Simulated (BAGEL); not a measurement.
**One shape, several levels: triplet CH3ClFSc**

Aim: a comparison of 3 runs (ROHF/6-31G*, UHF/6-31G*, ROHF/cc-pVDZ) of triplet CH3ClFSc. 

Program for the calculation: BAGEL 1.2.2.

## (1) Starting point

CH3ClFSc: 7 atoms, total charge 0, spin state triplet. As SMILES of the parent species, `[CH3][Sc]([F])[Cl]`. The shape is that of a PBE0-D4/def2-TZVP optimisation. That shape belongs to the parent species and isn't relaxed for this state.

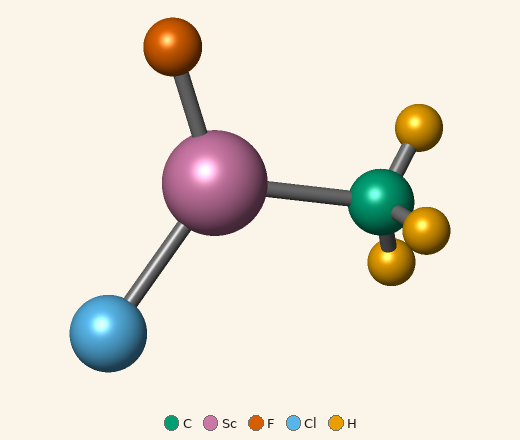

Viewed from a chosen angle; carbon teal, scandium pink, fluorine orange, chlorine blue, hydrogen amber.

## (2) The energy at ROHF/6-31G(d) (density fitting with qzvpp-jkfit, spherical functions) (run 1)

Input file hf.json:

```json
{ "bagel": [

{
  "title": "molecule",
  "basis": "6-31gs.json",
  "df_basis": "qzvpp-jkfit",
  "angstrom": true,
  "geometry": [
    { "atom": "C", "xyz": [   -0.206500,    1.000200,    0.007200 ] },
    { "atom": "Sc", "xyz": [    0.315100,   -1.090300,    0.091600 ] },
    { "atom": "F", "xyz": [    1.825500,   -1.496300,    1.043000 ] },
    { "atom": "Cl", "xyz": [   -1.014200,   -2.587900,   -1.054900 ] },
    { "atom": "H", "xyz": [   -1.294500,    1.140800,    0.028700 ] },
    { "atom": "H", "xyz": [    0.229300,    1.591600,    0.820000 ] },
    { "atom": "H", "xyz": [    0.145300,    1.441900,   -0.935700 ] }
  ]
},
{ "title": "rohf", "nopen": 2 },
{ "title": "print", "file": "orbitals.molden", "orbitals": true }

]}
```

The basis set 6-31G* is read from a file made from the Basis Set Exchange's data (not shown).

Started as:

```bash
BAGEL_NUM_THREADS=1 BAGEL hf.json > hf.out
```

What it wrote:

```text
* using 1 threads per process

  ===============================================================
  ===============================================================

  *** Geometry ***

  { "atom" : "C", "xyz" : [     -0.390228,      1.890104,      0.013606 ] },
  { "atom" : "Sc", "xyz" : [      0.595453,     -2.060368,      0.173099 ] },
  { "atom" : "F", "xyz" : [      3.449695,     -2.827597,      1.970984 ] },
  { "atom" : "Cl", "xyz" : [     -1.916560,     -4.890422,     -1.993472 ] },
  { "atom" : "H", "xyz" : [     -2.446250,      2.155800,      0.054235 ] },
  { "atom" : "H", "xyz" : [      0.433314,      3.007688,      1.549575 ] },
  { "atom" : "H", "xyz" : [      0.274577,      2.724796,     -1.768217 ] },

  Number of auxiliary basis functions:      598

  Since a DF basis is specified, we compute 2- and 3-index integrals:
    o Being stored without compression. Storage requirement is 0.035 GB

  Number of basis functions:       86
  Number of electrons      :       56

    * METHOD: MOLECULE                             0.60

  *** Open-shell HF ***

  === Nuclear Repulsion ===
   243.6247078629

      * DIIS with orbital gradients will be used.

  === ROHF iteration (6-31gs.json) ===
      0      -1358.03120879          0.03429935           0.32
      1      -1358.15556645          0.03142474           0.29
      2      -1358.23205956          0.02000496           0.25
      3      -1358.29723353          0.00207201           0.26
      4      -1358.30370400          0.00136077           0.27
      5      -1358.30661910          0.00073758           0.29
      6      -1358.30815990          0.00025486           0.28
      7      -1358.30834587          0.00012324           0.25
      8      -1358.30838068          0.00008196           0.27
      9      -1358.30840248          0.00006511           0.32
[... 46 lines of this table left out ...]
     56      -1358.30847530          0.00000002           0.27
     57      -1358.30847530          0.00000002           0.28
     58      -1358.30847530          0.00000001           0.30
     59      -1358.30847530          0.00000001           0.30
    * SCF iteration converged.

    * S^2 (ROHF) is 2.0000

    * Permanent dipole moment:
           (    0.272248,    -3.158696,    -0.196556) a.u.

    * METHOD: ROHF                                17.35

    * METHOD: PRINT                                0.02

  ===============================================================
```

Wall time 19 s (1 thread of Intel Xeon Platinum 8488C (Sapphire Rapids), shared host); peak memory 0.16 GiB.

## (3) A single-point energy at UHF/6-31G(d) (density fitting with qzvpp-jkfit, spherical functions) (run 2)

hf.json, as its differences from that of step 2:

```diff
@@ -17,4 +17,11 @@
 },
-{ "title": "rohf", "nopen": 2 },
-{ "title": "print", "file": "orbitals.molden", "orbitals": true }
+{
+  "title": "uhf",
+  "nopen": 2
+},
+{
+  "title": "print",
+  "file": "orbitals.molden",
+  "orbitals": true
+}
```

The basis set 6-31G* is read from a file made from the Basis Set Exchange's data (not shown).

Started as:

```bash
BAGEL_NUM_THREADS=1 BAGEL hf.json > hf.out
```

What it wrote:

```text
* using 1 threads per process

  ===============================================================
  ===============================================================

  *** Geometry ***

  { "atom" : "C", "xyz" : [     -0.390228,      1.890104,      0.013606 ] },
  { "atom" : "Sc", "xyz" : [      0.595453,     -2.060368,      0.173099 ] },
  { "atom" : "F", "xyz" : [      3.449695,     -2.827597,      1.970984 ] },
  { "atom" : "Cl", "xyz" : [     -1.916560,     -4.890422,     -1.993472 ] },
  { "atom" : "H", "xyz" : [     -2.446250,      2.155800,      0.054235 ] },
  { "atom" : "H", "xyz" : [      0.433314,      3.007688,      1.549575 ] },
  { "atom" : "H", "xyz" : [      0.274577,      2.724796,     -1.768217 ] },

  Number of auxiliary basis functions:      598

  Since a DF basis is specified, we compute 2- and 3-index integrals:
    o Being stored without compression. Storage requirement is 0.035 GB

  Number of basis functions:       86
  Number of electrons      :       56

    * METHOD: MOLECULE                             0.48

  *** Open-shell HF ***

  === Nuclear Repulsion ===
   243.6247078629

      * DIIS with orbital gradients will be used.

  === UHF iteration (6-31gs.json) ===
      0      -1358.03120879          0.03429935           0.36
      1      -1358.15821533          0.03144373           0.34
      2      -1358.23548257          0.02001599           0.27
      3      -1358.30068818          0.00207108           0.38
      4      -1358.30756954          0.00139131           0.29
      5      -1358.31070231          0.00075967           0.33
      6      -1358.31241727          0.00023960           0.30
      7      -1358.31255284          0.00012805           0.35
      8      -1358.31259006          0.00008790           0.33
      9      -1358.31261240          0.00006903           0.30
[... 40 lines of this table left out ...]
     50      -1358.31268869          0.00000002           0.37
     51      -1358.31268869          0.00000001           0.37
     52      -1358.31268869          0.00000001           0.38
     53      -1358.31268869          0.00000001           0.39
    * SCF iteration converged.

    * S^2 (UHF) is 2.0091

    * Permanent dipole moment:
           (    0.274312,    -3.154601,    -0.199309) a.u.

    * METHOD: UHF                                 17.98

    * METHOD: PRINT                                0.02

  ===============================================================
```

It took 20 s on 1 thread of Intel Xeon Platinum 8488C (Sapphire Rapids), shared host; peak memory 0.15 GiB.

## (4) A single-point energy at ROHF/cc-pVDZ (density fitting with qzvpp-jkfit) (run 3)

Input file job.json:

```json
{ "bagel": [

{
  "title": "molecule",
  "basis": "cc-pvdz.json",
  "df_basis": "qzvpp-jkfit",
  "angstrom": true,
  "geometry": [
    { "atom": "C", "xyz": [   -0.206500,    1.000200,    0.007200 ] },
    { "atom": "Sc", "xyz": [    0.315100,   -1.090300,    0.091600 ] },
    { "atom": "F", "xyz": [    1.825500,   -1.496300,    1.043000 ] },
    { "atom": "Cl", "xyz": [   -1.014200,   -2.587900,   -1.054900 ] },
    { "atom": "H", "xyz": [   -1.294500,    1.140800,    0.028700 ] },
    { "atom": "H", "xyz": [    0.229300,    1.591600,    0.820000 ] },
    { "atom": "H", "xyz": [    0.145300,    1.441900,   -0.935700 ] }
  ]
},
{
  "title": "rohf",
  "charge": 0,
  "nopen": 2
},
{
  "title": "print",
  "file": "orbitals.molden",
  "orbitals": true
}

]}
```

The basis set cc-pVDZ is read from a file made from the Basis Set Exchange's data (not shown).

Started as:

```bash
BAGEL_NUM_THREADS=1 BAGEL job.json > job.out
```

What it wrote:

```text
* using 1 threads per process

  ===============================================================
  ===============================================================

  *** Geometry ***

  { "atom" : "C", "xyz" : [     -0.390228,      1.890104,      0.013606 ] },
  { "atom" : "Sc", "xyz" : [      0.595453,     -2.060368,      0.173099 ] },
  { "atom" : "F", "xyz" : [      3.449695,     -2.827597,      1.970984 ] },
  { "atom" : "Cl", "xyz" : [     -1.916560,     -4.890422,     -1.993472 ] },
  { "atom" : "H", "xyz" : [     -2.446250,      2.155800,      0.054235 ] },
  { "atom" : "H", "xyz" : [      0.433314,      3.007688,      1.549575 ] },
  { "atom" : "H", "xyz" : [      0.274577,      2.724796,     -1.768217 ] },

  Number of auxiliary basis functions:      598

  Since a DF basis is specified, we compute 2- and 3-index integrals:
    o Being stored without compression. Storage requirement is 0.052 GB

  Number of basis functions:      104
  Number of electrons      :       56

    * METHOD: MOLECULE                             0.69

  *** Open-shell HF ***

  === Nuclear Repulsion ===
   243.6247078629

      * DIIS with orbital gradients will be used.

  === ROHF iteration (cc-pvdz.json) ===
      0      -1358.10654399          0.02576719           0.42
      1      -1358.24718730          0.02405805           0.42
      2      -1358.33000592          0.01489334           0.36
      3      -1358.40672578          0.00219529           0.44
      4      -1358.41402376          0.00122861           0.35
      5      -1358.41716388          0.00065670           0.38
      6      -1358.41885793          0.00028440           0.38
      7      -1358.41919039          0.00010556           0.37
      8      -1358.41924027          0.00006237           0.37
      9      -1358.41926059          0.00004910           0.32
[... 37 lines of this table left out ...]
     47      -1358.41935665          0.00000002           0.32
     48      -1358.41935665          0.00000002           0.28
     49      -1358.41935665          0.00000001           0.29
     50      -1358.41935665          0.00000001           0.29
    * SCF iteration converged.

    * S^2 (ROHF) is 2.0000

    * Permanent dipole moment:
           (    0.418180,    -3.095040,    -0.060764) a.u.

    * METHOD: ROHF                                18.77

    * METHOD: PRINT                                0.02

  ===============================================================
```

Run time: 21 s. Hardware: 1 thread of Intel Xeon Platinum 8488C (Sapphire Rapids), shared host; peak memory 0.19 GiB.

## (5) The series

| run | level | energy (Eh) | dipole moment (D) | ⟨S²⟩ | wall time |
| --- | --- | --- | --- | --- | --- |
| 1 | ROHF/6-31G* (density fitting with qzvpp-jkfit, spherical functions) | -1358.308475 | 8.07 | 2.000 | 19 s |
| 2 | UHF/6-31G* (density fitting with qzvpp-jkfit, spherical functions) | -1358.312689 | 8.06 | 2.009 | 20 s |
| 3 | ROHF/cc-pVDZ (density fitting with qzvpp-jkfit) | -1358.419357 | 7.94 | 2.000 | 21 s |

## (6) Summary of results

```
            quantity           value
 run 3: total energy  -1358.41936 Eh
run 3: dipole moment          7.94 D
         run 3: ⟨S²⟩           2.000
```

**Reading.** The dipole moment (its size) runs from 7.94 D (ROHF/cc-pVDZ) to 8.07 D (ROHF/6-31G*). All runs together took 60 s, the longest 21 s.
